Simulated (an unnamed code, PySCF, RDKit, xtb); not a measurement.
**CSO3: a search for the lowest isomer**

Task: start from the formula CSO3, draw up candidate structures, narrow them down in stages, and characterise the one that lies lowest at 298.15 K.

The funnel: GFN2-xTB relaxations, single points with a density functional, relaxations at r2SCAN-D4/def2-SVP, harmonic vibrations, and a last energy at a higher level. All values are calculated.

7 further runs of the same task are left out: 7 set aside as unsound or not needed.

### Step 1. Candidates

A program enumerates the bonding patterns with one Lewis structure each (two rings at most, one unusual centre or charged pair), with their diastereomers. O–O, O–halogen and N–halogen bonds and N–N–N chains are not drawn. That gives 3 candidates.

```
label         SMILES     spin
 c010    O=C=S(=O)=O  singlet
 c548       O=c1oso1  singlet
 c898  O=C1O[S@@]1=O  singlet
```

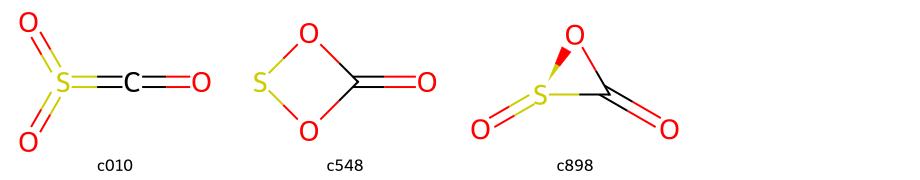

Structural formulas of the candidates.

Candidates are built by distance geometry, with a force field where one applies, in up to four conformers (letters a to d). 10 starts with atoms placed at random are added, to find patterns that the rules miss.

**Question.** With final energies at CCSD(T)/def2-TZVP, which structure will this search put lowest in free energy, and by what margin?

| quantity | value |
| --- | --- |
| lowest structure found | O=c1oso1, singlet, C2v |
| next finalist | [O][S][C]([O])[O] ‡, singlet, 5.2 kcal/mol higher in G |
| share at equilibrium, among the finalists | 100.0 % |
| harmonic wavenumbers, lowest and highest (r2SCAN-D4/def2-SVP) | 242 and 1977 cm⁻¹ |
| rotational constants, same geometry | 0.467, 0.124, 0.09796 cm⁻¹ |
| dipole moment (PBE0/def2-TZVPD) | 3.12 D |
| HOMO energy (PBE0/def2-TZVPD) | -7.85 eV |
| LUMO energy (PBE0/def2-TZVPD) | -3.66 eV |
| HOMO–LUMO gap (PBE0/def2-TZVPD) | 4.19 eV |
| lowest excitation (TD-PBE0/def2-SVPD) | 2.31 eV (f = 0.000) |
| strongest of the states computed, same level | 7.11 eV (f = 0.217) |
| lowest triplet excitation, same level, Tamm-Dancoff | 1.50 eV |
| vertical ionisation energy | 10.28 eV |
| vertical electron affinity | 1.52 eV |
| vertical triplet less singlet | +1.46 eV |

The search ends on `O=c1oso1`. Among the finalists first place is clear (5.2 kcal/mol); structures outside the list aren't covered. r2SCAN-D4/def2-SVP, relaxed, HF/def2-TZVP and MP2/def2-TZVP already put its bonding pattern lowest among the structures in one piece. A large T1 diagnostic among the finalists warns that one reference determinant may not suffice. It concerns: the finalist [O][S][C]([O])[O] ‡ (singlet). A candidate that fell apart on refinement lay below the next finalist; fragments are not ranked, and their entropy would favour them further. Lowest found is not proven lowest: the search is finite, and each finalist counts with one conformer. The lowest isomer need not be the one that is made and kept in a bottle, which depends on barriers.

‡ marks the bonded skeleton alone, with all bonds drawn single: no Lewis structure was assigned that passes a check against the bond lengths.

One program was a development build of the unnamed code.
